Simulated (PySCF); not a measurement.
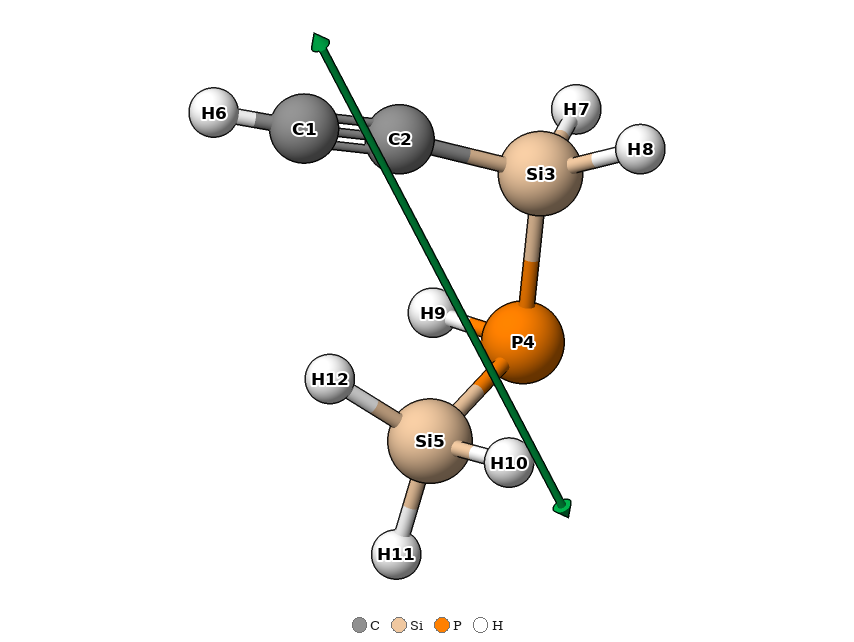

The double arrow shows the direction of the transition dipole to excited singlet state 2 (its length means nothing). Geometry: a distorted geometry made from a computed GFN2-xTB structure, not a minimum. Properties computed with TDDFT PBE0/def2-SVPD, vertical, gas phase, core orbitals frozen in the response (PySCF 2.14.0).

Question: How is the transition polarised?

Answer: Close to the long direction C1···P4.

Question: Where does the transition lie, and how strong is it?

Answer: 5.69 eV (218 nm), oscillator strength 0.048, mainly HOMO → LUMO+1 (weight 0.71); transition dipole 1.49 D.

The TDDFT PBE0/def2-SVPD run behind this (12 atoms in its input) needed 15 s of wall time on one thread (processor not recorded).
